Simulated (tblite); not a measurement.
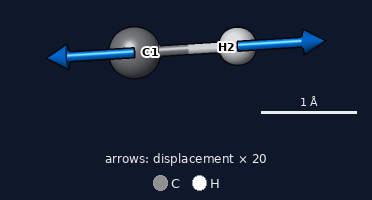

A relaxation of CH (charge +1). The starting structure is drawn; blue arrows show the displacements, 20 times their true length. The two geometries are superimposed by the best rigid fit.

A ball-and-stick model, seen at a tilt.

Method: GFN2-xTB geometry optimisation, gas phase (tblite 0.8.0). 

**What did the optimiser do to the structure, and how much energy did it gain?**

The largest moves after the best rigid fit, 0.048 Å, are those of C1 and H2. By element the largest moves are C 0.048 Å, H 0.048 Å. Near-neighbour distances that change, for instance: C1–H2 1.104 → 1.200 Å. After 4 geometry steps the energy has fallen by 0.080 eV.

Run time: the GFN2-xTB geometry optimisation behind this (2 atoms in its input) needed 0.01 s (wall time) on one thread of Intel Xeon Platinum 8375C, with a peak memory of 0.18 GiB. The host was shared with other jobs.
